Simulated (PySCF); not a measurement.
**C5H9FO3: a tour of settings**

Which settings matter for C5H9FO3 (`CCC1(F)OCOCO1`), and how do bad ones show?

Programs: PySCF 2.14.0, with density-fitted response routines of our own. Each step states its level of theory. These are calculated values for one molecule, in the gas phase or a continuum, unless marked as measured. Atoms count from 0, in the outputs and in this text.

### Step 1. Starting geometry

18 atoms, charge 0, multiplicity 1; geometry from: GFN2-xTB.

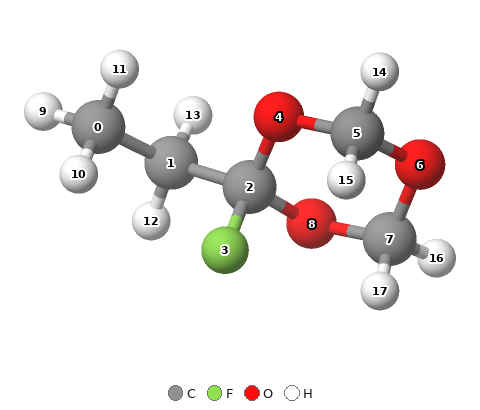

As it starts; carbon grey, fluorine green, oxygen red, hydrogen white, atoms numbered.

### Step 2. Spin-spin couplings: HCTH407/pcseg-1

Job settings and geometry (Å):

```
{"job": {"kind": "j", "xc": "HCTH407", "basis": "pcseg-1"}, "charge": 0, "multiplicity": 1}
C      2.472299     0.657276    -0.223898
C      1.570070    -0.568975    -0.244890
C      0.095286    -0.185544    -0.270409
F     -0.154711     0.576817    -1.425119
O     -0.222263     0.599697     0.814213
C     -1.607763     0.843434     0.920914
O     -2.339369    -0.344877     0.915481
C     -2.054364    -1.059030    -0.248831
O     -0.673331    -1.325761    -0.366499
H      3.513577     0.346978    -0.222901
H      2.289258     1.273054    -1.100580
H      2.275115     1.250191     0.664746
H      1.752686    -1.178511    -1.130186
H      1.720037    -1.181605     0.643139
H     -1.763898     1.329986     1.884102
H     -1.931374     1.498601     0.091656
H     -2.552792    -2.026167    -0.181208
H     -2.397222    -0.499248    -1.138052
```

Method: HCTH407/pcseg-1 indirect spin-spin coupling, non-relativistic, gas phase.

Run with:

```
$ OMP_NUM_THREADS=1 python probes_run.py task.json out
```

The driver reads the jobs from task.json and runs them one after another.

Standard output:

```text
coarse grid: 15360 points
cycle   1  E = -520.9269832611  dE =  1.290e+00  |g| = 1.090e+00  |ddm| = 4.194e+00
cycle   2  E = -520.5248363913  dE =  4.021e-01  |g| = 1.836e+00  |ddm| = 2.184e+00
cycle   3  E = -521.1473174846  dE = -6.225e-01  |g| = 1.181e-01  |ddm| = 1.419e+00
cycle   4  E = -521.1496807538  dE = -2.363e-03  |g| = 6.398e-02  |ddm| = 1.598e-01
cycle   5  E = -521.1505310067  dE = -8.503e-04  |g| = 1.886e-02  |ddm| = 6.786e-02
cycle   6  E = -521.1505858096  dE = -5.480e-05  |g| = 8.192e-03  |ddm| = 2.017e-02
cycle   7  E = -521.1505990779  dE = -1.327e-05  |g| = 9.973e-04  |ddm| = 7.043e-03
cycle   8  E = -521.1505992889  dE = -2.110e-07  |g| = 3.823e-04  |ddm| = 1.408e-03
final grid: 149616 points
cycle   9  E = -521.2494349344  dE = -1.106e-04  |g| = 1.592e-02  |ddm| = 6.897e-02
cycle  10  E = -521.2493208853  dE =  1.140e-04  |g| = 2.993e-02  |ddm| = 3.210e-02
cycle  11  E = -521.2494800612  dE = -1.592e-04  |g| = 2.048e-03  |ddm| = 2.258e-02
cycle  12  E = -521.2494809822  dE = -9.210e-07  |g| = 5.039e-04  |ddm| = 2.247e-03
cycle  13  E = -521.2494810251  dE = -4.284e-08  |g| = 1.676e-04  |ddm| = 5.265e-04
cycle  14  E = -521.2494810298  dE = -4.735e-09  |g| = 5.813e-05  |ddm| = 1.773e-04
cycle  15  E = -521.2494810305  dE = -6.492e-10  |g| = 1.610e-05  |ddm| = 5.865e-05
converged SCF energy = -521.2494810305

Indirect spin-spin couplings (Hz)
  i      j    bonds     total        FC       PSO       DSO        SD
  0 C    3 F    3      2.622     3.242    -0.640     0.114    -0.094
  0 C    9 H    1    126.615   125.054     0.882     0.679         -
  0 C   10 H    1    128.384   126.914     0.712     0.758         -
  0 C   11 H    1    128.340   126.884     0.701     0.755         -
  0 C   12 H    2     -2.853    -2.889     0.163    -0.127         -
  0 C   13 H    2     -2.845    -2.886     0.167    -0.126         -
  1 C    3 F    2     27.202    28.845    -2.371     0.150     0.577
  1 C    9 H    2     -1.073    -1.147     0.153    -0.079         -
  1 C   10 H    2     -3.493    -3.541     0.080    -0.032         -
  1 C   11 H    2     -3.558    -3.613     0.086    -0.030         -
  1 C   12 H    1    136.550   135.070     0.405     1.075         -
  1 C   13 H    1    133.407   131.918     0.417     1.072         -
  1 C   14 H    4     -0.316    -0.230     0.238    -0.324         -
  1 C   16 H    4     -0.353    -0.278     0.237    -0.312         -
  2 C    3 F    1   -288.779  -289.834   -11.387     1.510    10.932
  2 C    9 H    3      9.409     9.442     0.196    -0.229         -
  2 C   10 H    3      1.987     1.913    -0.200     0.274         -
  2 C   11 H    3      1.652     1.602    -0.223     0.274         -
  2 C   12 H    2     -4.710    -4.809    -0.289     0.388         -
  2 C   13 H    2     -2.721    -2.906    -0.216     0.401         -
  2 C   14 H    3      5.501     5.663     0.286    -0.447         -
  2 C   15 H    3      1.601     1.627    -0.190     0.164         -
  2 C   16 H    3      5.435     5.599     0.285    -0.449         -
  2 C   17 H    3      1.619     1.640    -0.185     0.164         -
  3 F    4 O    2    -11.210    -7.506     1.581    -0.086    -5.199
  3 F    5 C    3      4.480     4.897    -0.388     0.144    -0.173
  3 F    6 O    4     -2.143    -1.553    -0.852     0.083     0.180
  3 F    7 C    3      4.726     5.143    -0.402     0.143    -0.158
  3 F    8 O    2    -11.802    -7.693     1.193    -0.082    -5.221
  3 F   10 H    4      1.166     1.387    -1.645     1.554    -0.131
  3 F   12 H    3      1.867     1.598     0.308     0.431    -0.470
  3 F   13 H    3     20.408    21.815     0.437    -1.804    -0.039
  3 F   14 H    4     -0.744    -0.041     0.846    -1.422    -0.127
  3 F   15 H    4      1.212     0.670    -0.948     1.683    -0.194
  3 F   16 H    4     -0.852    -0.124     0.826    -1.421    -0.132
  3 F   17 H    4      1.243     0.708    -0.958     1.691    -0.198
  4 O   12 H    3     -6.108    -6.280    -0.048     0.220         -
  4 O   13 H    3     -0.195    -0.076    -0.000    -0.119         -
  4 O   14 H    2    -11.853   -11.713    -0.087    -0.053         -
  4 O   15 H    2     -2.317    -2.215    -0.071    -0.031         -
  4 O   17 H    4     -0.594    -0.506    -0.180     0.092         -
  5 C   12 H    4      1.401     1.557     0.247    -0.402         -
  5 C   13 H    4     -0.298    -0.205     0.155    -0.249         -
  5 C   14 H    1    164.707   164.083    -0.606     1.230         -
  5 C   15 H    1    165.709   164.938    -0.577     1.348         -
  5 C   16 H    3      6.216     6.453     0.330    -0.567         -
  5 C   17 H    3      1.956     1.932    -0.130     0.155         -
  6 O   14 H    2    -11.251   -11.239    -0.023     0.011         -
  6 O   15 H    2     -2.186    -2.163    -0.056     0.033         -
  6 O   16 H    2    -11.178   -11.162    -0.028     0.013         -
  6 O   17 H    2     -2.174    -2.150    -0.059     0.034         -
  7 C    9 H    5      0.398     0.501     0.189    -0.292         -
  7 C   11 H    5     -0.165    -0.063     0.160    -0.261         -
  7 C   13 H    4     -0.290    -0.200     0.154    -0.244         -
  7 C   14 H    3      6.236     6.474     0.329    -0.567         -
  7 C   15 H    3      1.977     1.953    -0.128     0.152         -
  7 C   16 H    1    164.818   164.196    -0.603     1.226         -
  7 C   17 H    1    165.658   164.886    -0.572     1.344         -
  8 O    9 H    4     -0.582    -0.623    -0.102     0.143         -
  8 O   10 H    4      0.363     0.277    -0.047     0.133         -
  8 O   11 H    4      0.343     0.255    -0.051     0.139         -
  8 O   12 H    3     -1.137    -1.050     0.073    -0.161         -
  8 O   13 H    3     -0.328    -0.232     0.036    -0.132         -
  8 O   15 H    4     -0.575    -0.492    -0.179     0.096         -
  8 O   16 H    2    -11.689   -11.551    -0.092    -0.045         -
  8 O   17 H    2     -2.272    -2.170    -0.077    -0.025         -
  9 H   10 H    2     -9.635    -9.122     1.988    -2.501         -
  9 H   11 H    2     -9.559    -9.034     2.011    -2.536         -
  9 H   12 H    3      2.103     2.148     0.251    -0.296         -
  9 H   13 H    3      1.950     2.013     0.288    -0.352         -
  9 H   14 H    6     -0.312    -0.009     0.653    -0.957         -
  9 H   15 H    6     -0.347    -0.002     0.728    -1.072         -
  9 H   16 H    6     -0.303     0.028     0.703    -1.034         -
  9 H   17 H    6     -0.395    -0.047     0.732    -1.081         -
 10 H   11 H    2     -8.981    -8.580     1.814    -2.214         -
 10 H   12 H    3      1.872     1.870     0.179    -0.177         -
 10 H   13 H    3     10.090    10.946     1.760    -2.616         -
 10 H   14 H    6     -0.272    -0.008     0.535    -0.799         -
 10 H   16 H    6     -0.371     0.013     0.773    -1.157         -
 10 H   17 H    6     -0.217     0.011     0.416    -0.644         -
 11 H   12 H    3     10.030    10.887     1.756    -2.613         -
 11 H   13 H    3      2.120     2.096     0.138    -0.114         -
 11 H   16 H    6     -0.392    -0.008     0.767    -1.151         -
 11 H   17 H    6     -0.333     0.005     0.666    -1.004         -
 12 H   13 H    2    -11.315   -11.091     1.542    -1.767         -
 12 H   14 H    5     -0.431     0.108     1.088    -1.627         -
 12 H   15 H    5     -0.583    -0.114     0.914    -1.382         -
 12 H   16 H    5     -0.247     0.038     0.605    -0.890         -
 12 H   17 H    5     -0.252     0.023     0.506    -0.780         -
 13 H   14 H    5     -0.289    -0.006     0.553    -0.836         -
 13 H   15 H    5     -0.429     0.073     1.022    -1.524         -
 13 H   16 H    5     -0.275    -0.008     0.528    -0.794         -
 13 H   17 H    5     -0.406     0.085     1.007    -1.498         -
 14 H   15 H    2     -5.311    -4.985     1.406    -1.732         -
 14 H   16 H    4     -0.561     0.132     1.443    -2.135         -
 14 H   17 H    4     -1.369    -0.727     1.205    -1.847         -
 15 H   16 H    4     -1.369    -0.726     1.205    -1.847         -
 15 H   17 H    4      0.523    -0.193    -1.494     2.209         -
 16 H   17 H    2     -5.236    -4.905     1.421    -1.752         -
```

Wall time 36 s (1 thread of Arm Neoverse V1, shared host); peak memory 0.58 GiB.

This basis has no tight s functions, so the Fermi-contact terms are rough.

A choice of the couplings up to four bonds, sorted by the number of bonds, with means over like pairs; isotopes 13C, 19F, 1H, 17O:

```
   pair  bonds  J (Hz)  Fermi contact (Hz)  dihedral (°)
  C2–F3      1  -288.8              -289.8             –
 C5–H15      1   165.7               164.9             –
 C5–H14      1   164.8               164.1             –
 C1–H12      1   135.0               133.5             –
  C0–H9      1   127.8               126.3             –
  C1–F3      2    27.2                28.8             –
 O4–H14      2   -11.8               -11.6             –
  F3–O4      2   -11.5                -7.6             –
H12–H13      2   -11.3               -11.1             –
 O6–H14      2   -11.2               -11.2             –
 H9–H10      2    -9.4                -8.9             –
H14–H15      2    -5.3                -4.9             –
 C2–H12      2    -3.7                -3.9             –
 C0–H12      2    -2.8                -2.9             –
 F3–H12      3    11.1                11.7             –
 C5–H16      3     6.2                 6.5           174
 C2–H14      3     5.5                 5.6           171
 H9–H12      3     4.7                 5.0             –
  F3–C5      3     4.6                 5.0            69
  C2–H9      3     4.3                 4.3             –
 O4–H12      3    -3.2                -3.3             –
  C0–F3      3     2.6                 3.2            60
 C5–H17      3     2.0                 1.9           -64
  F3–O6      4    -2.1                -1.6             –
H14–H17      4    -1.4                -0.7             –
 F3–H15      4     1.2                 0.7             –
```

The spin-dipole term was solved for some atoms only; pairs without it lack that part.

The response was solved for the nuclei of F, H alone, so couplings that need other nuclei can be missing.

Quadrupole couplings from the field gradients of the same density:

```
atom  isotope  eQq/h (MHz)     η
  O6      17O         10.9  0.89
  O8      17O         10.7  0.98
  O4      17O         10.7  0.99
```

### Step 3. J couplings: PBE0/STO-3G

The job, as its differences from that of step 2:

```diff
@@ -1,2 +1,2 @@
-{"job": {"kind": "j", "xc": "HCTH407", "basis": "pcseg-1"}, "charge": 0, "multiplicity": 1}
+{"job": {"kind": "j", "xc": "PBE0", "basis": "STO-3G", "grid": 3}, "charge": 0, "multiplicity": 1}
 C      2.472299     0.657276    -0.223898
```

With the program's defaults for keys left out, this is: PBE0/STO-3G indirect spin-spin coupling, non-relativistic, gas phase.

Standard output:

```text
coarse grid: 15360 points
cycle   1  E = -513.8732124751  dE =  1.826e+00  |g| = 8.575e-01  |ddm| = 5.448e+00
cycle   2  E = -513.9106930703  dE = -3.748e-02  |g| = 8.336e-01  |ddm| = 2.090e+00
cycle   3  E = -514.1034294674  dE = -1.927e-01  |g| = 3.449e-02  |ddm| = 1.015e+00
cycle   4  E = -514.1037822189  dE = -3.528e-04  |g| = 1.703e-02  |ddm| = 7.850e-02
cycle   5  E = -514.1038706685  dE = -8.845e-05  |g| = 3.970e-03  |ddm| = 2.892e-02
cycle   6  E = -514.1038760235  dE = -5.355e-06  |g| = 4.227e-04  |ddm| = 6.440e-03
final grid: 215376 points
cycle   7  E = -514.0427546055  dE = -1.260e-05  |g| = 8.020e-03  |ddm| = 2.223e-02
cycle   8  E = -514.0427575893  dE = -2.984e-06  |g| = 7.353e-03  |ddm| = 1.810e-02
cycle   9  E = -514.0427727268  dE = -1.514e-05  |g| = 2.765e-04  |ddm| = 8.755e-03
cycle  10  E = -514.0427727507  dE = -2.389e-08  |g| = 3.363e-05  |ddm| = 4.191e-04
cycle  11  E = -514.0427727510  dE = -2.733e-10  |g| = 2.070e-05  |ddm| = 7.707e-05
converged SCF energy = -514.0427727510

Indirect spin-spin couplings (Hz)
  i      j    bonds     total        FC       PSO       DSO        SD
  0 C    3 F    3     -0.239    -0.191    -0.111     0.133    -0.070
  0 C    9 H    1    106.100   105.457    -0.115     0.757         -
  0 C   10 H    1    105.507   104.788    -0.124     0.843         -
  0 C   11 H    1    106.205   105.493    -0.128     0.839         -
  0 C   12 H    2     -4.375    -4.249    -0.007    -0.120         -
  0 C   13 H    2     -4.396    -4.273    -0.005    -0.119         -
  0 C   16 H    5     -0.182     0.068     0.049    -0.299         -
  0 C   17 H    5     -0.234    -0.027     0.041    -0.248         -
  1 C    3 F    2      9.973     8.330     0.821     0.216     0.606
  1 C    9 H    2     -4.101    -4.055     0.030    -0.076         -
  1 C   10 H    2     -4.701    -4.670    -0.004    -0.026         -
  1 C   11 H    2     -4.733    -4.700    -0.008    -0.025         -
  1 C   12 H    1    108.224   107.221    -0.166     1.169         -
  1 C   13 H    1    105.860   104.864    -0.170     1.166         -
  1 C   14 H    4     -0.409    -0.124     0.037    -0.322         -
  1 C   15 H    4     -0.340    -0.058     0.037    -0.319         -
  1 C   16 H    4     -0.408    -0.138     0.039    -0.308         -
  1 C   17 H    4     -0.343    -0.073     0.037    -0.308         -
  2 C    3 F    1   -236.108  -216.848   -24.370     1.809     3.301
  2 C    9 H    3      5.189     5.282     0.134    -0.226         -
  2 C   10 H    3      1.374     1.109    -0.009     0.273         -
  2 C   11 H    3      1.324     1.059    -0.009     0.274         -
  2 C   12 H    2     -4.397    -4.838     0.039     0.402         -
  2 C   13 H    2     -4.817    -5.289     0.060     0.412         -
  2 C   14 H    3      3.252     3.641     0.045    -0.433         -
  2 C   15 H    3      0.092     0.063    -0.152     0.181         -
  2 C   16 H    3      3.236     3.625     0.046    -0.435         -
  2 C   17 H    3      0.103     0.071    -0.149     0.181         -
  3 F    4 O    2    -10.782     1.071    -6.529    -0.160    -5.164
  3 F    5 C    3      0.133     0.124     0.075     0.176    -0.243
  3 F    6 O    4     -0.388     0.192    -0.745     0.047     0.119
  3 F    7 C    3      0.162     0.171     0.051     0.175    -0.236
  3 F    8 O    2    -10.935     1.038    -6.660    -0.155    -5.158
  3 F   10 H    4      0.273    -0.210    -1.121     1.545     0.059
  3 F   11 H    4      0.990     0.129     1.226    -0.138    -0.228
  3 F   12 H    3     -0.414    -2.028     1.578     0.578    -0.541
  3 F   13 H    3     -0.740    -0.883     2.007    -1.628    -0.236
  3 F   15 H    4      1.148     0.303    -0.824     1.710    -0.041
  3 F   17 H    4      1.135     0.299    -0.843     1.715    -0.036
  4 O   11 H    4     -0.181     0.071     0.019    -0.271         -
  4 O   12 H    3     -2.840    -3.017    -0.031     0.208         -
  4 O   13 H    3      0.398     0.555    -0.040    -0.118         -
  4 O   14 H    2     -8.687    -8.420    -0.189    -0.079         -
  4 O   15 H    2     -1.322    -1.128    -0.111    -0.083         -
  4 O   17 H    4     -0.271    -0.299    -0.033     0.061         -
  5 C    9 H    5     -0.239     0.007     0.045    -0.291         -
  5 C   12 H    4      0.240     0.586     0.053    -0.399         -
  5 C   13 H    4     -0.411    -0.176     0.012    -0.247         -
  5 C   14 H    1    122.807   121.671    -0.231     1.367         -
  5 C   15 H    1    114.405   113.235    -0.306     1.477         -
  5 C   16 H    3      3.866     4.378     0.043    -0.555         -
  5 C   17 H    3      0.273     0.208    -0.102     0.168         -
  6 O   14 H    2     -8.631    -8.550    -0.062    -0.020         -
  6 O   15 H    2     -1.115    -1.044    -0.047    -0.024         -
  6 O   16 H    2     -8.629    -8.548    -0.063    -0.018         -
  6 O   17 H    2     -1.104    -1.033    -0.047    -0.023         -
  7 C   10 H    5     -0.244    -0.020     0.025    -0.249         -
  7 C   11 H    5     -0.264    -0.027     0.024    -0.261         -
  7 C   12 H    4     -0.352    -0.112     0.023    -0.263         -
  7 C   13 H    4     -0.396    -0.167     0.013    -0.242         -
  7 C   14 H    3      3.872     4.384     0.042    -0.554         -
  7 C   15 H    3      0.271     0.208    -0.102     0.166         -
  7 C   16 H    1    122.846   121.715    -0.231     1.362         -
  7 C   17 H    1    114.336   113.168    -0.305     1.473         -
  8 O    9 H    4     -0.565    -0.666    -0.039     0.141         -
  8 O   10 H    4      0.246     0.133    -0.013     0.126         -
  8 O   11 H    4      0.266     0.149    -0.015     0.131         -
  8 O   12 H    3      0.143     0.340    -0.043    -0.155         -
  8 O   13 H    3      0.343     0.508    -0.036    -0.130         -
  8 O   15 H    4     -0.260    -0.291    -0.034     0.065         -
  8 O   16 H    2     -8.650    -8.391    -0.187    -0.072         -
  8 O   17 H    2     -1.335    -1.147    -0.111    -0.077         -
  9 H   10 H    2    -13.896   -12.084     0.566    -2.377         -
  9 H   11 H    2    -13.840   -11.994     0.566    -2.413         -
  9 H   12 H    3      2.233     2.469     0.037    -0.273         -
  9 H   13 H    3      2.136     2.416     0.050    -0.329         -
  9 H   14 H    6     -0.801    -0.018     0.165    -0.948         -
  9 H   15 H    6     -0.843     0.024     0.196    -1.063         -
  9 H   16 H    6     -0.812     0.026     0.189    -1.027         -
  9 H   17 H    6     -0.895    -0.026     0.205    -1.074         -
 10 H   11 H    2    -13.645   -12.068     0.514    -2.091         -
 10 H   12 H    3      2.196     2.321     0.022    -0.148         -
 10 H   13 H    3      9.948    11.950     0.569    -2.571         -
 10 H   14 H    6     -0.684    -0.007     0.113    -0.790         -
 10 H   15 H    6     -0.184    -0.003    -0.021    -0.159         -
 10 H   16 H    6     -0.958    -0.005     0.196    -1.149         -
 10 H   17 H    6     -0.564     0.002     0.078    -0.644         -
 11 H   12 H    3      9.658    11.661     0.565    -2.568         -
 11 H   13 H    3      2.391     2.469     0.007    -0.086         -
 11 H   15 H    6     -0.282     0.004     0.010    -0.296         -
 11 H   16 H    6     -0.956    -0.010     0.198    -1.144         -
 11 H   17 H    6     -0.816     0.005     0.177    -0.999         -
 12 H   13 H    2    -13.574   -12.429     0.477    -1.621         -
 12 H   14 H    5     -1.053     0.272     0.286    -1.611         -
 12 H   15 H    5     -1.208    -0.081     0.244    -1.370         -
 12 H   16 H    5     -0.690     0.088     0.103    -0.882         -
 12 H   17 H    5     -0.620     0.056     0.093    -0.769         -
 13 H   14 H    5     -0.712     0.019     0.095    -0.826         -
 13 H   15 H    5     -1.187     0.040     0.280    -1.507         -
 13 H   16 H    5     -0.684     0.016     0.085    -0.784         -
 13 H   17 H    5     -1.166     0.043     0.272    -1.481         -
 14 H   15 H    2     -7.731    -6.613     0.382    -1.501         -
 14 H   16 H    4     -1.480     0.322     0.300    -2.102         -
 14 H   17 H    4     -1.948    -0.463     0.312    -1.797         -
 15 H   16 H    4     -1.948    -0.462     0.312    -1.797         -
 15 H   17 H    4      2.839     1.073    -0.468     2.234         -
 16 H   17 H    2     -7.694    -6.560     0.388    -1.521         -
```

Wall time 7.5 s (1 thread of Arm Neoverse V1, shared host); peak memory 0.6 GiB.

This basis has no tight s functions, so the Fermi-contact terms are rough.

This run: J(C2,F3) -236.1 Hz, J(C5,H14) 122.8 Hz, J(C5,H15) 114.4 Hz (means over like pairs).

(Part 1 of 2 ends here.)
